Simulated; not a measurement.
# YCl3 monolayer in a perpendicular field, part 2 of 2

Aim: how the YCl3 monolayer screens a field along its normal, and what the field does to its bands. A positive field points along +c.

Plane-wave DFT, PBE-D3(BJ), built-in PAW.

So far, gap on the k-mesh (eV): step 2 (relaxation) 5.02.

**3. Single point, field 0**

A sawtooth potential applies the field, turning back in the middle of the vacuum. With the dipole correction the typed value is the field outside the slab. The induced dipole is small, so the SCF threshold is tight.

The cell differs from the one that the last finished run ended in (c 37.568 → 20.973 Å).

input.yaml reads:

```yaml
crystal:
  lattice:
    - [6.8608479871, 0.0, 0.0]
    - [-3.4304239936, 5.9416686484, 0.0]
    - [0.0, 0.0, 20.9729479826]
  atoms:
    - { symbol: Cl, position: [0.6359082559, 0.0, 0.4291242227] }
    - { symbol: Cl, position: [0.0, 0.6359082559, 0.4291242227] }
    - { symbol: Cl, position: [0.3640917441, 0.3640917441, 0.4291242227] }
    - { symbol: "Y", position: [0.3333333333, 0.6666666667, 0.5] }
    - { symbol: "Y", position: [0.6666666667, 0.3333333333, 0.5] }
    - { symbol: Cl, position: [0.3640917441, 0.0, 0.5708757773] }
    - { symbol: Cl, position: [0.0, 0.3640917441, 0.5708757773] }
    - { symbol: Cl, position: [0.6359082559, 0.6359082559, 0.5708757773] }
kpoints:
  mp_grid: { grid: [6, 6, 1] }
  band_path:
    path: [[0, 0, 0], [0.5, 0, 0], [0.33333333, 0.33333333, 0], [0, 0, 0]]
    npoints: 16
hamiltonian:
  xc: pbe
  dispersion: d3bj
scf:
  occupations: { method: fermi_dirac, width: 0.02585 }
  convergence: { dr2_threshold: 1.0e-10 }
efield:
  axis: 3
  dipole_correction: true
  ramp_position: 0.97
  ramp_width: 0.06
  amplitude: 0
output:
  dos: { projected: true, e_range: [-6, 5] }
  write_potential: true
  write_density: true
  volumetric_format: npy
  elf: true
```

On the command line:

```
$ dft run input.yaml --threads 2 --pin off --max-ram 3072MiB --backend cpu --events-out ev --progress --plain --runs-dir out
```

Numbers of over 12 decimals in the logs are rounded to 6 here.

Log:

```text
[...]
Crystal: 8 atoms, lattice volume = 854.960 Å³
Basis set: ecut = 420 eV, 16739 PW (Γ)
Bands: 40, of which v1, the nominal top of the filled ones, is band 32 counted from 1 (31 counted from 0)
Symmetry: 6 space group operations
k-points: 7 of 36 (time reversal used)
[...]
SCF iter   1: F=—  HF=-14193.866813 eV  |F-HF|=—  |Δ(HF+E_count)|=         —  Δρ=4.19e-4  dr2=1.64e-3  ethr=1.77e-3  p=0.000 e·Å  D=1.97e-14 V/Å  ΔV_dip=-0.00 eV  dr2_dipole=1.78e-11  V_vac-E_F(+/−)=5.76/5.76 eV  ⟨swp⟩=8.3  Hψ=1405  notcnv=0
efield: sawtooth ramp at fractional position 0.9700 (set: `efield.ramp_position`, or a place that a band, a saddle search or an elastic batch's reference lends), width 0.0600; the density the first Hamiltonian is built on has a dipole p = 0.000 e·Å; the dipole correction subtracts the counter field D = 1.97e-14 V/Å, which shifts the + side's vacuum level by -0.00 eV against the − side's; the planar-averaged density in the ramp window peaks in size at 2.9e-6 e/Å³
[...]
SCF iter   2: F=—  HF=-14193.866137 eV  |F-HF|=—  |Δ(HF+E_count)|=   6.76e-4  Δρ=1.99e-4  dr2=2.91e-4  ethr=2.57e-6  p=-0.000 e·Å  D=-7.41e-7 V/Å  ΔV_dip=0.00 eV  dr2_dipole=7.09e-11  V_vac-E_F(+/−)=5.79/5.79 eV  ⟨swp⟩=2.0  Hψ=601  notcnv=0  defer=12
[...]
SCF iter   9: F=-14193.866609 eV  HF=-14193.866609 eV  |F-HF|=1.09e-11  |Δ(HF+E_count)|=  4.55e-11  Δρ=2.59e-8  dr2=6.87e-12  ethr=1.00e-12  p=0.000 e·Å  D=1.07e-7 V/Å  ΔV_dip=-0.00 eV  dr2_dipole=4.58e-13  V_vac-E_F(+/−)=5.83/5.83 eV  ⟨swp⟩=3.0  Hψ=574  notcnv=0
SCF 1 converged in 9 iterations: F = -14193.866609 eV  dr2 = 6.87e-12
[...]
NSCF: frozen V_eff on 49 k-points
efield: sawtooth ramp at fractional position 0.9700 (kept from the solve that this one continues, or follows in the run), width 0.0600; the density the first Hamiltonian is built on has a dipole p = 0.000 e·Å; the dipole correction subtracts the counter field D = 1.07e-7 V/Å, which shifts the + side's vacuum level by -0.00 eV against the − side's; the planar-averaged density in the ramp window peaks in size at 4.0e-7 e/Å³
[...]
SCF converged after 9 iterations
Free energy (F): -14193.866609 eV
[...]
Internal energy: -14193.866609 eV  (E = F + TS)
E sigma→0 (E₀):  -14193.866609 eV
Fermi energy:    -3.165971 eV
Dipole field:    D = -0.000000 V/Å  (p = -0.000002 e·Å, saw-weighted, corrected)
Work function:   Φ+ = 5.8334 eV   Φ− = 5.8334 eV
Levels:          The Fermi level and band energies are counted from a zero that moves with the ramp; work functions are not
[...]
--- Band table (eV; the first three rows and the last of 7) ---
  k-point 0: bands = [... 28 lower, -5.7621, -5.7621, -5.7491, -5.7491, -0.1971, -0.1040, -0.1040, -0.0151, ... 4 higher]
  k-point 1: bands = [... 28 lower, -5.8960, -5.7913, -5.7658, -5.7312, -0.3407, -0.2911, -0.1422, 0.0796, ... 4 higher]
  k-point 2: bands = [... 28 lower, -5.9268, -5.8249, -5.7198, -5.7002, -0.5658, -0.4351, -0.1993, 0.0568, ... 4 higher]
  k-point 6: bands = [... 28 lower, -5.9846, -5.8305, -5.7522, -5.7522, -0.6403, -0.6403, -0.3089, 0.2627, ... 4 higher]
```

It took 18 s on 2 threads of Intel Xeon 6975P-C (Granite Rapids), shared host; peak memory 1.4 GiB.

Reading the cycles: dr2 is the Hartree energy of the density residual (eV), the measure of convergence; HF is the Harris–Foulkes estimate of the energy, which meets the free energy F at convergence.

Numbers from this step:

| Property | Result |
| --- | --- |
| dipole along the normal | -1.57e-6 e·Å |
| gap along the path | 5.016 eV |
| smallest direct gap along the path | 5.016 eV |
| ionisation energy, upper face | 8.353 eV |
| electron affinity, upper face | 3.337 eV |
| gap, the smaller of path and mesh | 5.016 eV |

Running mean over a fixed 2.8 Å (it still follows the layers) of the planar mean; the ramp of the sawtooth is left out. Electron's electrostatic potential energy less the Fermi level against z:

```csv
z (Å),electron's electrostatic potential energy less the Fermi level (eV)
3,5.83
4,5.83
5,5.83
6,5.82
7,5.37
8,2.27
9,-1.04
10,-3.64
11,-3.62
12,-0.940
13,2.36
14,5.41
15,5.82
16,5.83
17,5.83
18,5.83
```

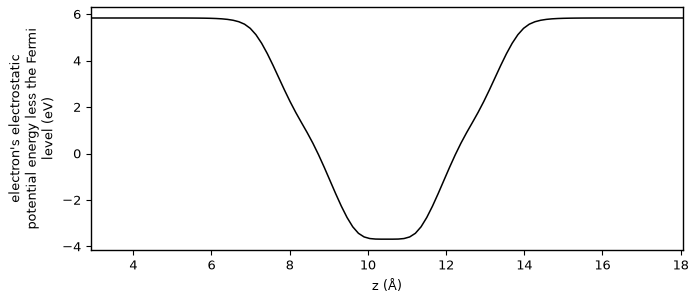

Electron's electrostatic potential energy less the Fermi level, plotted against z.

The density of states has structure finer than the step of the table below, so its rows give means over 0.5 eV, whole bins alone (the curve runs from -6 to 4.48 eV). Peaks (eV: height): -4.57: 75.8, -4.35: 56.3, -2.91: 77.5, -2.86: 44.7, -2.72: 47.9, -2.66: 85.6, -2.55: 82.3.

Density of states against energy, zero at the Fermi level of the run, which the smearing sets inside the gap; means over each step:

```csv
energy (eV),density of states (states/eV a cell)
-5.0,0
-4.5,9.77
-4.0,16.8
-3.5,9.47
-3.0,19.0
-2.5,16.6
-2.0,0
-1.5,0
-1.0,0
-0.5,0
0.0,0
0.5,0
1.0,0
1.5,0
2.0,0
2.5,5.50
3.0,7.13
3.5,10.5
4.0,0.0595
```

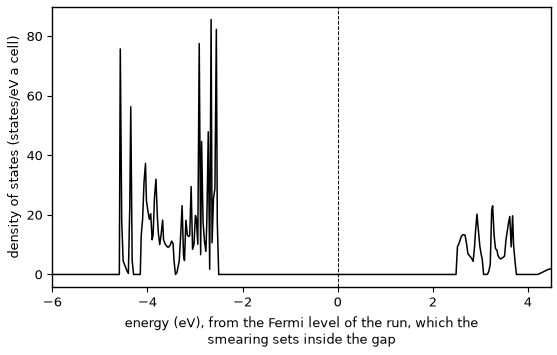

Density of states, plotted against energy.

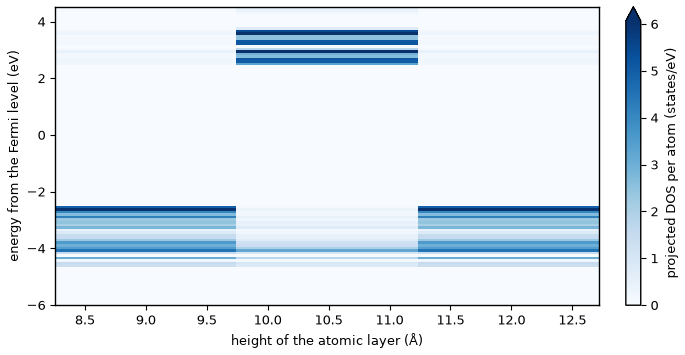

Projected DOS per atom over height of the atomic layer and energy from the Fermi level. Layers: Cl3 Y2 Cl3 from below.

Electronic bands along the path, in eV, zero at the Fermi level of the run, which the smearing sets inside the gap:

```csv
point,band 29,band 30,band 31,band 32,band 33,band 34,band 35,band 36
Γ,-2.60,-2.60,-2.58,-2.58,2.97,3.06,3.06,3.15
M,-2.71,-2.65,-2.54,-2.52,2.50,2.68,2.94,3.21
K,-2.82,-2.66,-2.59,-2.59,2.53,2.53,2.86,3.43
Γ,-2.60,-2.60,-2.58,-2.58,2.97,3.06,3.06,3.15
```

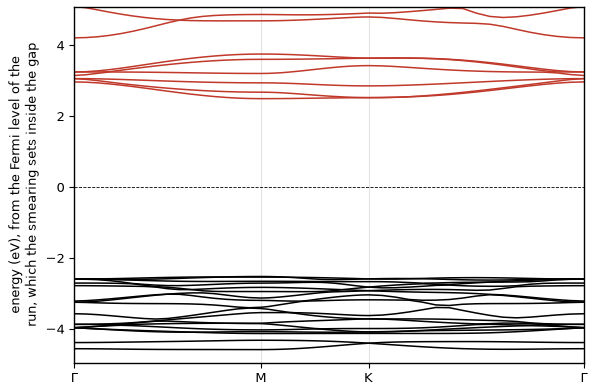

Electronic bands along the path; lines of filled and empty bands in two colours.

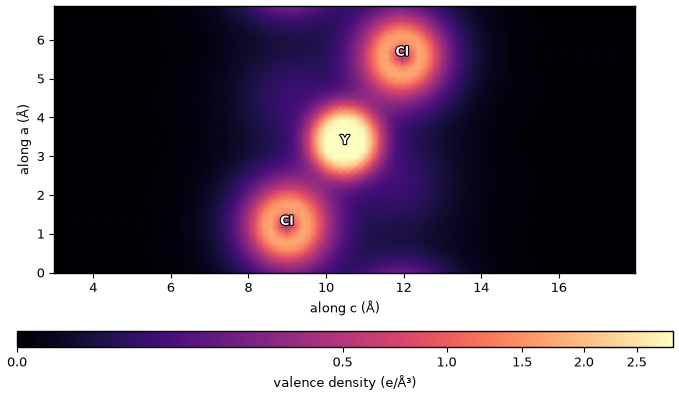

Valence density in the ca plane at fractional y = 0.333, with atoms of Cl and Y within 0.2 Å of it. It is the smooth field of the valence electrons, not physical close to the nuclei. The map starts off the cell's origin, so that atoms lie inside it. The colour scale is stretched toward low values. The far vacuum is left out of the map.

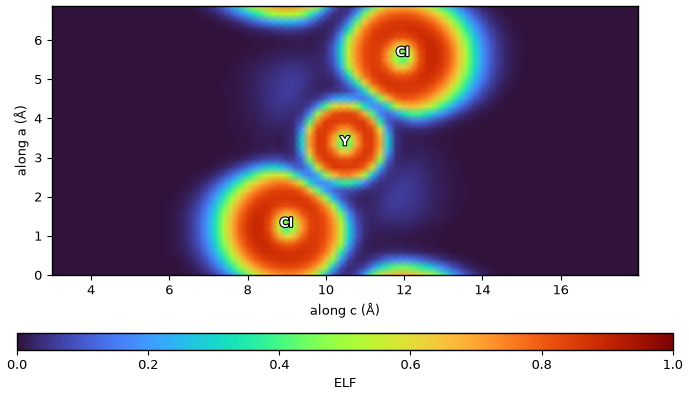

ELF in the ca plane at fractional y = 0.333, with atoms of Cl and Y within 0.2 Å of it. It is the smooth field of the valence electrons, not physical close to the nuclei. The map starts off the cell's origin, so that atoms lie inside it. The far vacuum is left out of the map.

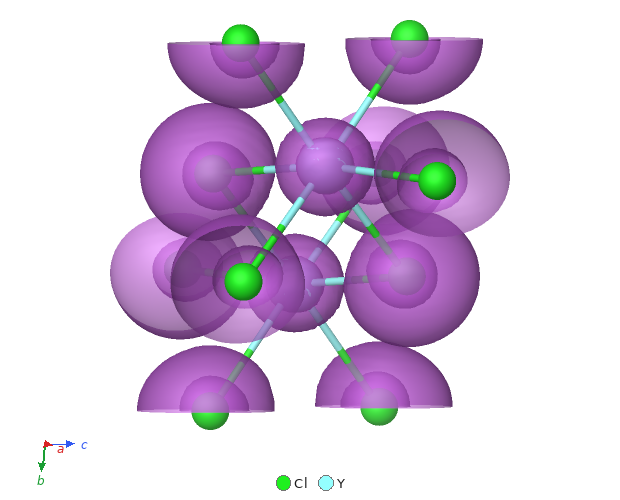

Surface of ELF = 0.82.

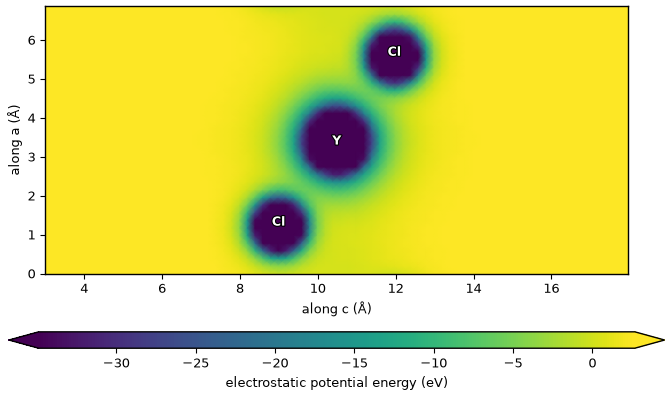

Electrostatic potential energy in the ca plane at fractional y = 0.333, with atoms of Cl and Y within 0.2 Å of it. With pseudopotentials it is smooth inside the atoms' cores, unlike the true potential. The map starts off the cell's origin, so that atoms lie inside it. The far vacuum is left out of the map.

The gap is 5.02 eV, with the valence edge 8.35 eV and the conduction edge 3.34 eV under the upper vacuum level.

**4. Single point, field 0.1 V/Å**

input.yaml, as its differences from that of step 3:

```diff
@@ -30,5 +30,4 @@
   ramp_width: 0.06
-  amplitude: 0
+  amplitude: 0.1
 output:
-  dos: { projected: true, e_range: [-6, 5] }
   write_potential: true
@@ -36,2 +35 @@
   volumetric_format: npy
-  elf: true
```

Log:

```text
[...]
Crystal: 8 atoms, lattice volume = 854.960 Å³
Basis set: ecut = 420 eV, 16739 PW (Γ)
Bands: 40, of which v1, the nominal top of the filled ones, is band 32 counted from 1 (31 counted from 0)
Symmetry: 6 space group operations
k-points: 7 of 36 (time reversal used)
[...]
k-point 0: bands = [... 28 lower, -5.7732, -5.7732, -5.7368, -5.7368, -0.1974, -0.1042, -0.1042, -0.0155, ... 4 higher]
  k-point 1: bands = [... 28 lower, -5.8927, -5.7975, -5.7572, -5.7290, -0.3410, -0.2914, -0.1424, 0.0793, ... 4 higher]
  k-point 2: bands = [... 28 lower, -5.9262, -5.8231, -5.7168, -5.6992, -0.5662, -0.4354, -0.1996, 0.0565, ... 4 higher]
  k-point 6: bands = [... 28 lower, -5.9838, -5.8292, -5.7492, -5.7492, -0.6407, -0.6407, -0.3093, 0.2625, ... 4 higher]
[key lines of the parts left out:]
SCF converged after 11 iterations
Free energy (F): -14193.870929 eV
Fermi energy:    -3.165098 eV
Dipole field:    D = 0.018290 V/Å  (p = 0.086417 e·Å, saw-weighted, corrected)
```

Elapsed: 19 s, on 2 threads; peak memory 1.3 GiB; 37 s of CPU time.

The dipole is 0.0864 e·Å, and the gap 5.013 eV.

**5. Atoms held, field -0.1 V/Å**

input.yaml, as its differences from that of step 4:

```diff
@@ -30,3 +30,3 @@
   ramp_width: 0.06
-  amplitude: 0.1
+  amplitude: -0.1
 output:
```

Log:

```text
[...]
Crystal: 8 atoms, lattice volume = 854.960 Å³
Basis set: ecut = 420 eV, 16739 PW (Γ)
Bands: 40, of which v1, the nominal top of the filled ones, is band 32 counted from 1 (31 counted from 0)
Symmetry: 6 space group operations
k-points: 7 of 36 (time reversal used)
[...]
k-point 0: bands = [... 28 lower, -5.7732, -5.7732, -5.7368, -5.7368, -0.1974, -0.1042, -0.1042, -0.0155, ... 4 higher]
  k-point 1: bands = [... 28 lower, -5.8927, -5.7975, -5.7572, -5.7290, -0.3410, -0.2914, -0.1424, 0.0793, ... 4 higher]
  k-point 2: bands = [... 28 lower, -5.9262, -5.8231, -5.7168, -5.6992, -0.5662, -0.4354, -0.1996, 0.0565, ... 4 higher]
  k-point 6: bands = [... 28 lower, -5.9838, -5.8292, -5.7492, -5.7492, -0.6407, -0.6407, -0.3093, 0.2625, ... 4 higher]
[key lines of the parts left out:]
SCF converged after 11 iterations
Free energy (F): -14193.870929 eV
Fermi energy:    -3.165098 eV
Dipole field:    D = -0.018290 V/Å  (p = -0.086417 e·Å, saw-weighted, corrected)
```

The job ended after 18 s (2 threads; peak memory 1.3 GiB; 37 s of CPU time).

The dipole is -0.0864 e·Å, and the gap 5.013 eV.

**6. Response, atoms held**

This step: plane-wave DFT, PBE-D3(BJ), built-in PAW; response to a field along the normal, atoms held.

The dipoles give the slope, and the difference of two potentials shows where the field is screened.

This step gave:

```
equivalent conductor thickness p/(ε₀AE) : 3.836 Å
distance between the outer atoms        : 2.973 Å
```

The dipole of the cell by applied field:

```csv
applied field (V/Å),dipole of the cell (e·Å)
-0.1000,-0.0864
0.0000,-1.6e-6
0.1000,0.0864
```

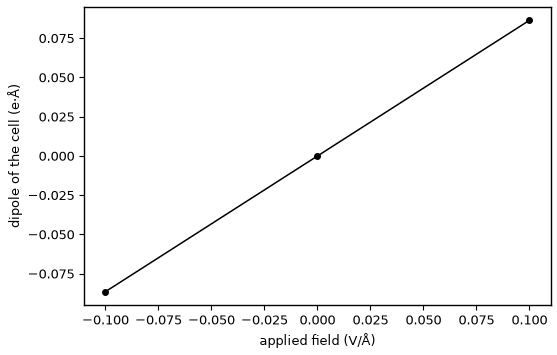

Dipole of the cell against applied field.

Local field over the applied field, running mean. From the potentials at -0.1 and 0.1 V/Å; running mean over 2.5 Å. The local field over applied field by z:

```csv
z (Å),local field over applied field
5,0.999
6,0.987
7,0.886
8,0.604
9,0.338
10,0.260
11,0.260
12,0.343
13,0.612
14,0.892
15,0.988
16,0.999
```

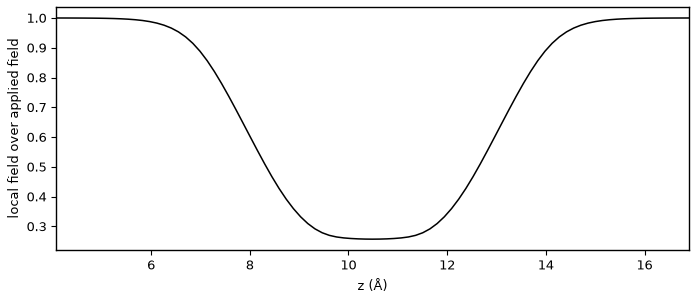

Local field over applied field against z.

Electrons, planar mean, per unit field. Induced electron density against z:

```csv
z (Å),induced electron density (e/Å³ per V/Å)
5,3.4e-6
6,5.1e-5
7,5.7e-4
8,0.00323
9,7.4e-4
10,-0.00113
11,0.00116
12,-8.3e-4
13,-0.00315
14,-5.4e-4
15,-4.7e-5
16,-3.1e-6
```

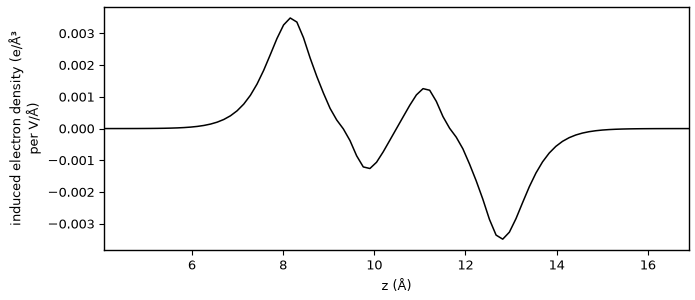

Induced electron density against z.

The smaller of the gaps on the path and on the k-mesh, counted as 0 under 0.03 eV; in a wide-gap layer a fall can come from a state in the tilted vacuum. The gap stays at 5.01 eV for applied field from -0.1 to 0.1 V/Å.

By hand: between -0.1 and 0.1 V/Å the dipole changes by 0.1728 e·Å, a slope of 0.8642 e·Å²/V. A perfect conductor of thickness t has p = ε₀AEt, so t = 180.95 × 0.8642 / 40.765 = 3.84 Å (e/ε₀ = 180.95 V·Å, A in Å²).

The induced dipole is that of a conductor 3.84 Å thick.

**7. What came out**

```json
{
  "gap without field": "5.02 eV",
  "ionisation energy, upper face": "8.35 eV",
  "electron affinity, upper face": "3.34 eV",
  "equivalent conductor thickness, atoms held": "3.84 Å"
}
```

**Reading.** The induced dipole equals that of a perfect conductor 3.84 Å thick, while the outer atoms lie 2.97 Å apart; an out-of-plane ε follows only once a thickness t is chosen, by 1 − 1/ε = 3.84 Å / t. The gap stays within 0.01 eV of 5.02 eV over the fields run, up to 0.1 V/Å in size. Semilocal functionals give gaps that are too small, and excitons are not included. Spin-orbit coupling is left out.

[Logs are printed without paths, hosts, clocks, repeated set-up lines and the standing remarks that a program may print on its own settings, such as how far it seeks lower states.]

[Hosts, paths, dates, database ids (printed as entryN), source tags and the programs' standing remarks are cut or masked in the printed files.]

[Maps of the electrostatic potential energy from the program leave out the sawtooth potential of an applied field or a dipole correction, so their vacuum need not be flat; planar profiles and work functions include it.]
